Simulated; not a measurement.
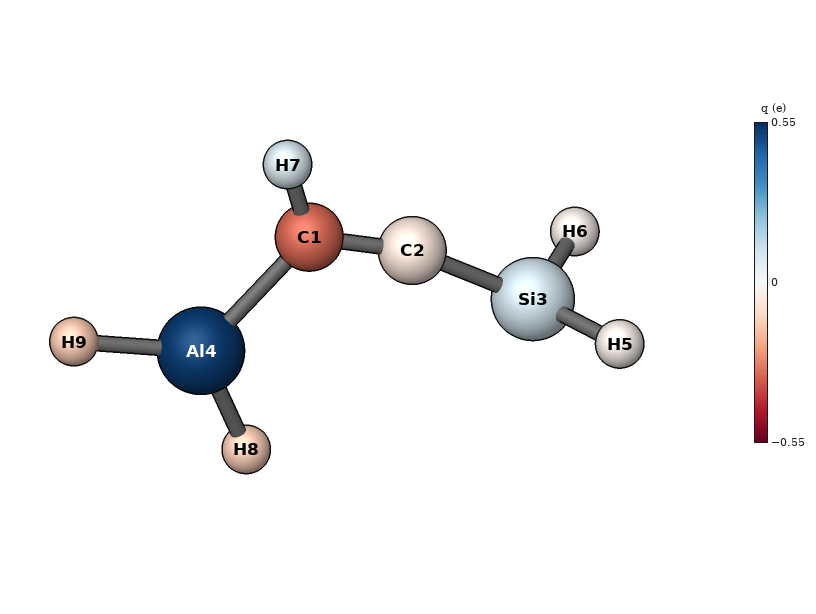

Atoms are coloured by their Mulliken charges. Computed geometry: PBE-D4/def2-SVP optimisation. No frequency run is at hand to confirm it as a minimum. Method: RKS PBE-D4/def2-SVP.

Give the Mulliken charges atom by atom.

| atom | value (e) |
| --- | --- |
| C1 | −0.31 |
| C2 | −0.06 |
| Si3 | 0.10 |
| Al4 | 0.52 |
| H5 | −0.03 |
| H6 | −0.03 |
| H7 | 0.08 |
| H8 | −0.13 |
| H9 | −0.14 |

Mulliken values depend strongly on the basis set and can even reverse the polarity of a bond.

The run behind this (9 atoms in its input) needed 25 s on 2 threads of Arm Neoverse V1. The host was shared, and the program was a development build.
